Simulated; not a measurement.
# Electron–phonon scattering in Cu2W in the AlB2 type, part 2 of 4

Wanted: the electron–phonon coupling λ, α²F(ω) and the phonon-limited resistivity of Cu2W in the AlB2 type, on meshes from cheap to dear.

DFT PBE, scalar-relativistic, plane waves, PAW; PAW set soft_1.

So far. Step 2 (Rough relaxation): The largest force is now zero by symmetry and the largest stress component 0.24 GPa.

The structure was built from a prototype and need not be the compound's stable phase.

## 3. Relaxation

The structure is brought to rest under this functional.

The input, input.yaml:

```yaml
crystal:
  lattice:
    - [4.236980212, 0.0, 0.0]
    - [-2.118490106, 3.669332499, 0.0]
    - [0.0, 0.0, 2.5482795163]
  atoms:
    - { symbol: W, position: [0.0, 0.0, 0.0] }
    - { symbol: Cu, position: [0.3333333333, 0.6666666667, 0.5] }
    - { symbol: Cu, position: [0.6666666667, 0.3333333333, 0.5] }
kpoints:
  mp_grid: { grid: [9, 9, 12] }
hamiltonian:
  xc: pbe
  pseudopotentials: { kind: paw, paw: { folder: soft_1 } }
scf:
  occupations: { method: gaussian, width: 0.1 }
output:
  forces: true
  stress: true
  eigenvalues: true
relax:
  adjacent_minimum: "off"
  f_tol: 0.005
  max_steps: 80
  cell: { stress_tol: 0.05 }
```

Run with:

```console
> dft run input.yaml --threads 4 --pin off --max-ram 12288MiB --backend cpu --events-out ev --progress --plain --runs-dir out
```

Numbers of over 12 decimals in the logs are rounded to 6 here.

What it wrote:

```text
[the first part of the log is left out]
  E_vxc        = -410.592375  (∫ρ·V_xc dr)
  E_paw        = -12197.932653  (= ΣΔE_a)
  E_vpaw       = -1627.123537  (= ΣTr[D̂ρ^β])
  E_aug_tail   = 0.002346  (compensation charges beyond the density's cutoff)
  E_ewald      = -7964.884943
  E_smearing   = -0.012358  (= −TS)
  E_closure    = -0.000000  (closes the sum)
  Σ components = -23635.195463   (vs F -23635.195463, Δ=0.00e0)
[...]
--- Stress (GPa, compression-positive) ---
        0.001951      -0.000000      -0.000000
       -0.000000       0.001951       0.000000
       -0.000000       0.000000      -0.000042
  P = ⅓ Tr σ = 0.0013 GPa (0.013 kbar)
--- Band table (eV; the first three rows and the last of 84) ---
[...]
--- Relaxed structure (4 steps of the walk, 4 accepted, 1 SCFs on fresh bases) ---
[...]
cell:  # Å, volume = 39.7505 Å³
    - [4.215600, 0, 0]
    - [-2.107800, 3.650817, 0]
    - [0, 0, 2.582812]
  atoms:
    - { symbol: W, position: [0, 0, 0] }
    - { symbol: Cu, position: [0.333333, 0.666667, 0.500000] }
    - { symbol: Cu, position: [0.666667, 0.333333, 0.500000] }
```

The job ended after 9.3 s (4 threads of Arm Neoverse V1, shared host; peak memory 0.42 GiB).

Step by step:

| step | energy less that of the first step (eV) | largest force component (eV/Å) | pressure (GPa) | volume (Å³) |
| --- | --- | --- | --- | --- |
| 1 | 0.0000 | 0.0000 | 1.18 | 39.62 |
| 2 | -0.0069 | 0.0000 | -0.50 | 39.88 |
| 3 | -0.0079 | 0.0000 | -0.09 | 39.77 |
| 4 | -0.0079 | 0.0000 | 0.00 | 39.75 |
| 5 | -0.0080 | 0.0000 | 0.00 | 39.75 |

The log counts 1 steps on a newly chosen plane-wave basis, not all of them marked here; energy and pressure can jump at such steps.

| conventional cell, symmetrised | before | after | change |
| --- | --- | --- | --- |
| a (Å) | 4.237 | 4.216 | -0.5 % |
| b (Å) | 4.237 | 4.216 | -0.5 % |
| c (Å) | 2.548 | 2.583 | +1.4 % |
| volume (Å³/atom) | 13.21 | 13.25 | +0.3 % |

Final coordinates:

```cif
data_structure
_symmetry_space_group_name_H-M 'P 1'
_symmetry_Int_Tables_number 1
_cell_length_a 4.2156
_cell_length_b 4.2156
_cell_length_c 2.5828
_cell_angle_alpha 90.000
_cell_angle_beta 90.000
_cell_angle_gamma 120.000
_cell_volume 39.75
loop_
_atom_site_label
_atom_site_type_symbol
_atom_site_fract_x
_atom_site_fract_y
_atom_site_fract_z
_atom_site_occupancy
W1 W 0.00000 0.00000 0.00000 1
Cu2 Cu 0.33333 0.66667 0.50000 1
Cu3 Cu 0.66667 0.33333 0.50000 1
```

This step gave:

* pressure: 0.001286 GPa
* volume per atom: 13.25 Å³/atom

The largest force is now zero by symmetry and the largest stress component 0.0020 GPa.

## 4. Tight relaxation

No force is left; the cell is relaxed once more with another smearing and tight thresholds.

input.yaml, the sections that differ from step 3:

```yaml
crystal:
  lattice:
    - [4.2155997837, 0.0, 0.0]
    - [-2.1077998919, 3.6508165049, 0.0]
    - [0.0, 0.0, 2.582812166]
  atoms:
    - { symbol: W, position: [0.0, 0.0, 0.0] }
    - { symbol: Cu, position: [0.3333333333, 0.6666666667, 0.5] }
    - { symbol: Cu, position: [0.6666666667, 0.3333333333, 0.5] }
scf:
  occupations: { method: methfessel_paxton, width: 0.2 }
relax:
  adjacent_minimum: "off"
  f_tol: 0.001
  max_steps: 60
  cell: { stress_tol: 0.01 }
# kpoints, hamiltonian, output: as in step 3
```

What it wrote:

```text
[the first part of the log is left out]
  E_vxc        = -410.600936  (∫ρ·V_xc dr)
  E_paw        = -12197.932312  (= ΣΔE_a)
  E_vpaw       = -1627.123167  (= ΣTr[D̂ρ^β])
  E_aug_tail   = 0.002193  (compensation charges beyond the density's cutoff)
  E_ewald      = -7965.416820
  E_smearing   = 0.001175  (= −TS)
  E_closure    = -0.000000  (closes the sum)
  Σ components = -23635.189040   (vs F -23635.189040, Δ=0.00e0)
[...]
--- Stress (GPa, compression-positive) ---
       -0.000344      -0.000000       0.000000
       -0.000000      -0.000344       0.000000
        0.000000       0.000000      -0.004207
  P = ⅓ Tr σ = -0.0016 GPa (-0.016 kbar)
--- Band table (eV; the first three rows and the last of 84) ---
[...]
--- Relaxed structure (3 steps of the walk, 3 accepted, 1 SCFs on fresh bases) ---
[...]
cell:  # Å, volume = 39.7421 Å³
    - [4.214958, 2.8863222820737292e-11, 0.0]
    - [-2.107479, 3.650261, 0.0]
    - [0.0, 0.0, 2.583056]
  atoms:
    - { symbol: W, position: [0, 0, 0.0] }
    - { symbol: Cu, position: [0.333333, 0.666667, 0.5] }
    - { symbol: Cu, position: [0.666667, 0.333333, 0.5] }
```

Elapsed: 7.1 s, on 4 threads; peak memory 0.42 GiB; 26 s of CPU time.

Little changed from the start: no atom moved by 0.005 Å and no cell edge by 0.1 %.

Numbers from this step:

```yaml
pressure: -0.001632 GPa
```

The largest force is now zero by symmetry and the largest stress component 0.0042 GPa, small enough for phonons.

## 5. Phonons: q 2×2×2, k 4×4×6

Couplings are defined for a stable lattice alone, so phonons come first.

The input, input.yaml:

```yaml
crystal:
  lattice:
    - [4.214958484, 0.0, 0.0]
    - [-2.107479242, 3.650261123, 0.0]
    - [0.0, 0.0, 2.5830558304]
  atoms:
    - { symbol: W, position: [0.0, 0.0, 0.0] }
    - { symbol: Cu, position: [0.3333333333, 0.6666666667, 0.5] }
    - { symbol: Cu, position: [0.6666666667, 0.3333333333, 0.5] }
kpoints:
  mp_grid: { grid: [4, 4, 6] }
hamiltonian:
  xc: pbe
  pseudopotentials: { kind: paw, paw: { folder: soft_1 } }
scf:
  occupations: { method: methfessel_paxton, width: 0.2 }
output:
  eigenvalues: true
phonons:
  method: dfpt
  qmesh: [2, 2, 2]
  temperatures: { t_max: 1000, t_step: 50 }
  qpath:
    path:
      - [[0.0, 0.0, 0.0], [0.5, 0.0, 0.0], [0.33333333, 0.33333333, 0.0], [0.0, 0.0, 0.0], [0.0, 0.0, 0.5], [0.5, 0.0, 0.5], [0.33333333, 0.33333333, 0.5], [0.0, 0.0, 0.5]]
      - [[0.5, 0.0, 0.5], [0.5, 0.0, 0.0]]
      - [[0.33333333, 0.33333333, 0.5], [0.33333333, 0.33333333, 0.0]]
    npoints: 10
```

What it wrote:

```text
Warning: phonons: the dynamical matrix that this run interpolates holds no multipole term above the dipole-dipole one, and a site of this crystal is no centre of inversion, so its interpolated transverse optical and acoustic branches and sound speeds can stay off near Gamma, and the density of states and the thermodynamics with them. What a run solves at a wave vector of phonons.qpoints, Gamma apart, where the deck admits one, is free of this, and under fd what a larger phonons.supercell samples
[...]
Crystal: 3 atoms, lattice volume = 39.742 Å³
Basis set: ecut = 420 eV, 783 PW (Γ), exchange–correlation on 60×60×36 points (8 copies of the dense FFT grid, shifted against one another)
Bands: 32, of which v1, the nominal top of the filled ones, is band 26 counted from 1 (25 counted from 0)
Symmetry: 24 space group operations
k-points: 16 of 96
[...]
SCF iter   1: F=—  HF=-23636.967698 eV  |F-HF|=—  |Δ(HF+E_count)|=         —  Δρ=2.06e-1  dr2=1.06e1  ethr=3.10e-3  ⟨swp⟩=4.1  Hψ=1622  notcnv=0
[...]
SCF iter  11: F=-23635.220771 eV  HF=-23635.220771 eV  |F-HF|=7.28e-12  |Δ(HF+E_count)|=    0.00e0  S|Δr|=    0.00e0  Δρ=1.77e-8  dr2=4.82e-14  ethr=1.00e-12  ⟨swp⟩=6.0  Hψ=1984  notcnv=0
SCF 1 converged in 11 iterations: F = -23635.220771 eV  dr2 = 4.82e-14
[...]
SCF iter   1: F=—  HF=-23635.220771 eV  |F-HF|=—  |Δ(HF+E_count)|=         —  Δρ=3.29e-7  dr2=3.04e-11  ethr=9.74e-9  ⟨swp⟩=3.0  Hψ=3041  notcnv=0
eigensolver tolerance schedule: the retry pair's looser diagonalisation over-reported the residual by 166718.27 of it (diagonalisation noise at 1.10 of the residual, at the tolerance the schedule requests for it); recorded, not acted on — ethr = c·dr2/N_el stays at c = 1.0e-1
[...]
SCF iter   2: F=—  HF=-23635.220771 eV  |F-HF|=—  |Δ(HF+E_count)|=   1.50e-9  S|Δr|=    0.00e0  Δρ=2.73e-7  dr2=1.87e-11  ethr=1.00e-12  ⟨swp⟩=2.8  Hψ=980  notcnv=0
SCF iter   3: F=-23635.220771 eV  HF=-23635.220771 eV  |F-HF|=7.28e-12  |Δ(HF+E_count)|=  3.64e-12  S|Δr|=    0.00e0  Δρ=1.30e-7  dr2=4.69e-12  ethr=1.00e-12  ⟨swp⟩=1.0  Hψ=1088  notcnv=0
SCF 2 converged in 3 iterations: F = -23635.220771 eV  dr2 = 4.69e-12
phonons: the bands overlap, so this run is a metal and interpolates without the dipole-dipole term. If the crystal is really an insulator or semiconductor, its LO-TO splitting is missing
NSCF: frozen V_eff on 16 k-points
WARN: eigensolver did not converge (k=9): 1 band(s) unlocked after 20 sweeps at ethr=1.34e-12 eV (storage-precision floor; scheduled 1.00e-12 eV) (lowest unlocked band 31, counted from 0; max residual 1.62e-5 eV among the unlocked bands, 1.62e-5 eV over every band; other slots of this pass that fall short are told together in one closing line; warning suppressed until the next SCF loop or pass starts)
[...]
DFPT response loops at q = (0, 0, 0) (fractional): preconditioner auto → Kerker (q_TF=auto, 2.853 Å⁻¹) (partly filled bands, converged f_vac=0.000); β = 1.00, the filter's whole step (`scf.mixing.beta` (0.50) is not read by the response loops under this deck's `scf.mixing.preconditioner`; to damp them name `kerker` or `kerker_dos`, under which they read `scf.mixing.beta`, and type it under 1.00, their step now; both keys bind the ground state too); Broyden in place of MSR1
[...]
SCF converged after 11 iterations
Stability not checked: this state was not tested for a lower state beside it, because cold or Methfessel-Paxton smearing, or corrected tetrahedra, fill the levels in a way that the test cannot read (fill_not_monotonic; see scf.lower_state_search)
Free energy (F): -23635.220771 eV
[...]
Internal energy: -23635.217875 eV  (E = F + TS)
E sigma→0 (E₀):  -23635.220047 eV
Entropy (-TS):   -0.002896 eV (-0.965 meV/atom)
Fermi energy:    19.102597 eV
[...]
--- Band table (eV; the first three rows and the last of 16) ---
  k-point 0: bands = [... 22 lower, 16.1792, 16.1792, 16.4005, 16.4005, 22.0238, 22.0238, 23.2118, 23.9841, ... 2 higher]
  k-point 1: bands = [... 22 lower, 16.0189, 17.0293, 17.4279, 17.4279, 20.1399, 20.1399, 23.4889, 26.1247, ... 2 higher]
  k-point 2: bands = [... 22 lower, 16.3046, 18.6397, 18.6397, 19.0948, 19.0948, 19.3640, 24.3888, 24.5169, ... 2 higher]
  k-point 15: bands = [... 22 lower, 17.0257, 17.2018, 17.6980, 18.0333, 19.7948, 20.5455, 22.4874, 24.2802, ... 2 higher]
--- Phonons (Γ-DFPT): 4 representative perturbations + reference (Σ response iterations 14) ---
  ASR residual: 5.382e-5 → 0.000e0 eV/Å²; symmetrization residual: 4.628e-6 eV/Å²
  ASR residual per site (eV/Å²): 5.38e-5 5.27e-5 5.27e-5
  Γ frequencies (cm⁻¹): -76.45 0.00 0.00 0.00 120.69 173.32 173.32 246.76 246.76
--- Phonons (arbitrary-q DFPT): 4 irreducible q on the 2×2×2 mesh ---
  q = [0.0000, 0.0000, 0.0000] (star 1, of the zone-centre solve; hermiticity 1.01e-6, symmetrization 8.91e-13): -76.45 -0.00 -0.00 0.00 120.69 173.32 173.32 246.76 246.76
  q = [0.0000, 0.0000, -0.5000] (star 1, 4 solved perturbations in 88 linear systems a pass and spin channel, the states on 28 of 96 k-point pairs; hermiticity 6.18e-12, symmetrization 3.08e-12): 147.03 147.03 157.46 175.83 175.87 175.87 215.07 254.27 254.27
  q = [0.0000, -0.5000, 0.0000] (star 3, 6 solved perturbations on 28 of 96 k-point pairs; hermiticity 6.37e-7, symmetrization 2.63e-12): 72.98 87.72 97.35 98.94 101.48 142.11 190.90 228.57 263.92
[...]
sum rule: each row above includes the acoustic sum rule's correction from the zone centre's row sums; it moved no ω² by more than (0.47 cm⁻¹)²
  mesh force constants: q→R imaginary residual 1.03e-17; ASR residual 5.382e-5 → 0.000e0 eV/Å²; symmetrization residual 8.882e-15 eV/Å²
  interpolated dispersion: 93 rows × 9 modes
  density of states and harmonic sums: on the 18×18×24 q-mesh, interpolated from the force constants of a 2×2×2 supercell (no non-analytic term)
  largest difference from the sums on the solved wave vectors: F 8.81e-2 eV, S 1.28e-4 and C_V 4.00e-5 eV/K
  zero-point energy: 0.089810 eV/cell   skipped modes (ω ≤ 0): 30, of them read as no rigid motion or as one in doubt: 27 (3.639e-2 modes/cell left out, lowest -76.45 cm⁻¹)   left out of the sums: 4.09e-3 of the cell's modes: C_V's classical limit lies that fraction below 3 k_B per atom; for a crystal, a wire or a layer, F and S can be off by more, and a phonons.interpolated_qmesh denser along its periods is the remedy for the sampling
```

The job ended after 30 s (4 threads; peak memory 0.53 GiB).

The column dr2 measures how far the density is from self-consistency, as an energy; F and HF (Harris–Foulkes) agree once it is small.

This step gave:

- share of imaginary modes in the plain interpolation between solved wavevectors: 0.0042
- highest frequency, solved or plainly interpolated: 263.9 cm⁻¹

Solved on the 2×2×2 mesh alone; all other wavevectors are interpolated. Phonon branches along the path, in cm⁻¹:

| point | branch 1 | branch 2 | branch 3 | branch 4 | branch 5 | branch 6 | branch 7 | branch 8 | branch 9 |
| --- | --- | --- | --- | --- | --- | --- | --- | --- | --- |
| Γ | -76 | 0 | 0 | 0 | 121 | 173 | 173 | 247 | 247 |
| M | 73 | 88 | 97 | 99 | 102 | 142 | 191 | 229 | 264 |
| K | 78 | 95 | 95 | 96 | 96 | 139 | 219 | 219 | 259 |
| Γ | -76 | 0 | 0 | 0 | 121 | 173 | 173 | 247 | 247 |
| A | 147 | 147 | 158 | 176 | 176 | 176 | 215 | 254 | 254 |
| L | 112 | 134 | 138 | 164 | 189 | 196 | 207 | 212 | 256 |
| H | 106 | 140 | 147 | 147 | 202 | 202 | 203 | 203 | 249 |
| A | 147 | 147 | 158 | 176 | 176 | 176 | 215 | 254 | 254 |
| jump to L | 112 | 134 | 138 | 164 | 189 | 196 | 207 | 212 | 256 |
| M | 73 | 88 | 97 | 99 | 102 | 142 | 191 | 229 | 264 |
| jump to H | 106 | 140 | 147 | 147 | 202 | 202 | 203 | 203 | 249 |
| K | 78 | 95 | 95 | 96 | 96 | 139 | 219 | 219 | 259 |

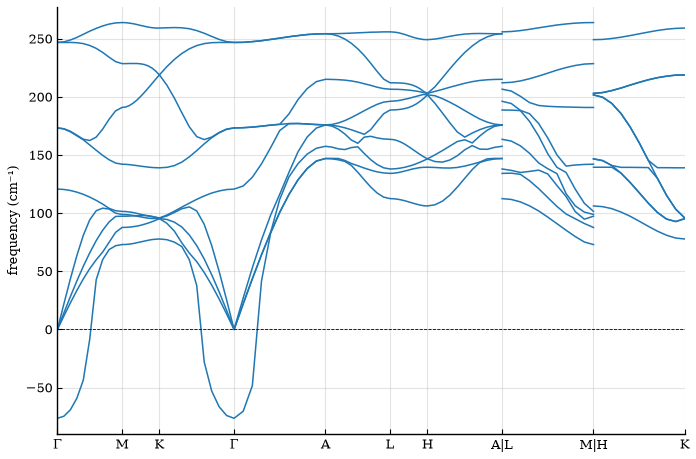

Phonon branches along the path.

Among the solved wavevectors the lowest mode, translations apart, is -76.4 cm⁻¹, imaginary.

## 6. Lattice stability: q 3×3×3, k 6×6×9

An imaginary mode on so few k-points may come from the sampling, so the phonons are repeated with another q and k mesh.

Edit input.yaml of step 5 so:

```diff
@@ -10,3 +10,3 @@
 kpoints:
-  mp_grid: { grid: [4, 4, 6] }
+  mp_grid: { grid: [6, 6, 9] }
 hamiltonian:
@@ -20,3 +20,3 @@
   method: dfpt
-  qmesh: [2, 2, 2]
+  qmesh: [3, 3, 3]
   temperatures: { t_max: 1000, t_step: 50 }
```

What it wrote:

```text
[...]
Crystal: 3 atoms, lattice volume = 39.742 Å³
Basis set: ecut = 420 eV, 783 PW (Γ), exchange–correlation on 60×60×36 points (8 copies of the dense FFT grid, shifted against one another)
Bands: 32, of which v1, the nominal top of the filled ones, is band 26 counted from 1 (25 counted from 0)
Symmetry: 24 space group operations
k-points: 35 of 324
[...]
SCF iter   1: F=—  HF=-23637.002138 eV  |F-HF|=—  |Δ(HF+E_count)|=         —  Δρ=2.11e-1  dr2=1.11e1  ethr=3.10e-3  ⟨swp⟩=4.3  Hψ=3560  notcnv=0
[...]
SCF iter  10: F=-23635.221202 eV  HF=-23635.221202 eV  |F-HF|=1.09e-11  |Δ(HF+E_count)|=  4.73e-11  S|Δr|=    0.00e0  Δρ=1.14e-7  dr2=3.47e-12  ethr=1.00e-12  ⟨swp⟩=5.6  Hψ=5051  notcnv=0
SCF 1 converged in 10 iterations: F = -23635.221202 eV  dr2 = 3.47e-12
[...]
SCF iter   3: F=-23635.221202 eV  HF=-23635.221202 eV  |F-HF|=3.64e-12  |Δ(HF+E_count)|=  7.28e-12  S|Δr|=    0.00e0  Δρ=1.58e-7  dr2=5.70e-12  ethr=1.00e-12  ⟨swp⟩=1.1  Hψ=2393  notcnv=0
SCF 2 converged in 3 iterations: F = -23635.221202 eV  dr2 = 5.70e-12
[...]
SCF converged after 10 iterations
[...]
Free energy (F): -23635.221202 eV
[...]
Internal energy: -23635.219354 eV  (E = F + TS)
E sigma→0 (E₀):  -23635.220740 eV
Entropy (-TS):   -0.001848 eV (-0.616 meV/atom)
Fermi energy:    19.045027 eV
[...]
--- Band table (eV; the first three rows and the last of 35) ---
  k-point 0: bands = [... 22 lower, 16.1483, 16.1483, 16.3902, 16.3902, 22.0960, 22.0960, 23.1883, 23.9818, ... 2 higher]
  k-point 1: bands = [... 22 lower, 16.0723, 16.4854, 16.9508, 16.9508, 20.9353, 20.9353, 23.3094, 25.2346, ... 2 higher]
  k-point 2: bands = [... 22 lower, 15.8885, 17.9479, 17.9479, 18.0095, 19.5406, 19.5406, 23.6925, 25.9571, ... 2 higher]
  k-point 34: bands = [... 22 lower, 16.8969, 16.8969, 17.9540, 17.9540, 19.8109, 21.2602, 22.5747, 22.5747, ... 2 higher]
[...]
ASR residual: 5.839e-5 → 0.000e0 eV/Å²; symmetrization residual: 6.100e-6 eV/Å²
  ASR residual per site (eV/Å²): 3.88e-5 5.84e-5 5.84e-5
  Γ frequencies (cm⁻¹): 0.00 0.00 0.00 50.34 129.82 174.50 174.50 257.34 257.34
--- Phonons (arbitrary-q DFPT): 6 irreducible q on the 3×3×3 mesh ---
[...]
interpolated dispersion: 93 rows × 9 modes
[...]
zero-point energy: 0.090983 eV/cell   skipped modes (ω ≤ 0): 3   left out of the sums: 4.29e-5 of the cell's modes: C_V's classical limit lies that fraction below 3 k_B per atom; for a crystal, a wire or a layer, F and S can be off by more, and a phonons.interpolated_qmesh denser along its periods is the remedy for the sampling
```

Run time: 2.8 min. Hardware: 4 threads; peak memory 0.92 GiB; 11 min of CPU time.

This step gave:

```yaml
zero_point_energy: 0.09098 eV/cell
share_of_imaginary_modes_in_the_plain_interpolation_between_solved_wavevectors: 0
highest_frequency_solved_or_plainly_interpolated: 267.8 cm⁻¹
debye_temperature_second_moment: 322 K
```

Solved on the 3×3×3 mesh alone; all other wavevectors are interpolated. Phonon branches along the path, in cm⁻¹:

| point | branch 1 | branch 2 | branch 3 | branch 4 | branch 5 | branch 6 | branch 7 | branch 8 | branch 9 |
| --- | --- | --- | --- | --- | --- | --- | --- | --- | --- |
| Γ | 0 | 0 | 0 | 50 | 130 | 174 | 174 | 257 | 257 |
| M | 80 | 98 | 101 | 101 | 110 | 145 | 191 | 237 | 266 |
| K | 95 | 95 | 96 | 98 | 98 | 131 | 222 | 222 | 268 |
| Γ | 0 | 0 | 0 | 50 | 130 | 174 | 174 | 257 | 257 |
| A | 122 | 122 | 148 | 148 | 164 | 210 | 214 | 255 | 255 |
| L | 96 | 124 | 139 | 186 | 189 | 191 | 196 | 232 | 260 |
| H | 112 | 112 | 145 | 186 | 194 | 194 | 211 | 211 | 259 |
| A | 122 | 122 | 148 | 148 | 164 | 210 | 214 | 255 | 255 |
| jump to L | 96 | 124 | 139 | 186 | 189 | 191 | 196 | 232 | 260 |
| M | 80 | 98 | 101 | 101 | 110 | 145 | 191 | 237 | 266 |
| jump to H | 112 | 112 | 145 | 186 | 194 | 194 | 211 | 211 | 259 |
| K | 95 | 95 | 96 | 98 | 98 | 131 | 222 | 222 | 268 |

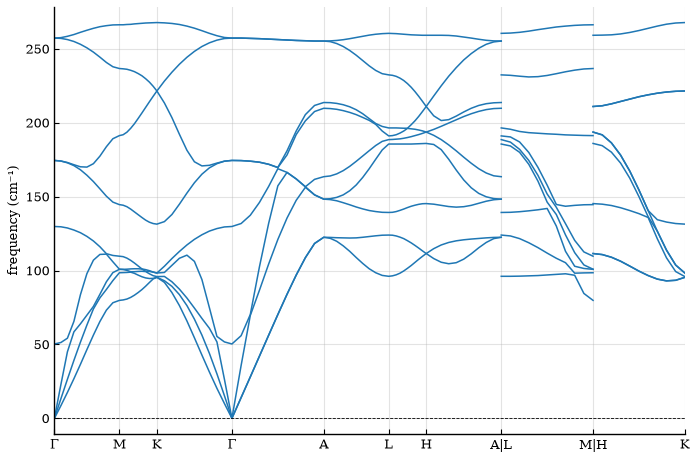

Phonon branches along the path.

Among the solved wavevectors the lowest mode, translations apart, is 50.3 cm⁻¹, so these are real on this k mesh.

(Part 2 of 4 ends here.)

[Logs are printed without paths, hosts, clocks, repeated set-up lines and the standing remarks that a program may print on its own settings, such as how far it seeks lower states.]

[Hosts, paths, dates, database ids (printed as entryN), source tags and the programs' standing remarks are cut or masked in the printed files.]
